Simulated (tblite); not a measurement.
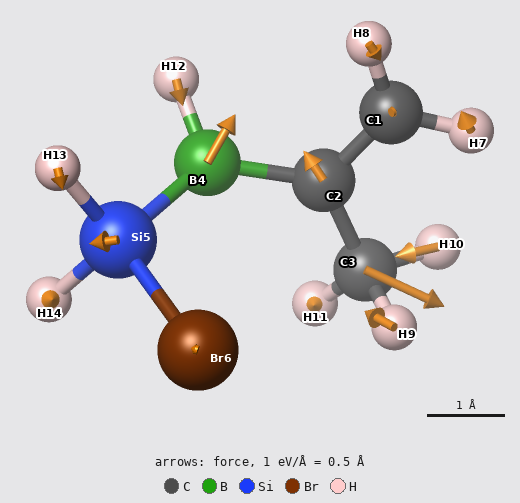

Starting geometry of C$_{3}$H$_{8}$BBrSi with the computed forces as orange arrows. The picture is a ball-and-stick view, seen at a tilt.

Computed with GFN2-xTB geometry optimisation, gas phase in tblite. 

Is this structure relaxed? If not, where do the atoms go?

It isn't relaxed: the largest force vector, on C3, is 2.33 eV/Å. The final displacements have little in common with the starting forces (cosine between the two patterns 0.09). Over 104 geometry steps the energy falls by 47.2 kJ/mol. The largest move after the best rigid fit is that of H12, 1.32 Å. Largest moves by element: H 1.32 Å, B 0.65 Å, C 0.55 Å, Br 0.34 Å, Si 0.28 Å. Some distances before and after: C3–H10 1.142 → 1.088 Å, B4–Si5 1.907 → 1.953 Å, C3–H9 1.130 → 1.090 Å, B4–H12 1.211 → 1.174 Å. Among the angles between lasting bonds that change: B4–Si5–H14 107.4° → 118.3°, B4–Si5–H13 108.8° → 119.4°, Br6–Si5–H13 108.5° → 100.4°. Among other motions, groups turn about C2–B4 by about 55°, B4–Si5 by about 45°, C2–C3 by about 30°.

The GFN2-xTB geometry optimisation behind this (14 atoms in its input) took 1.2 s of wall time on one thread of Arm Neoverse N1, with a peak memory of 0.18 GiB. The host was shared with other jobs.
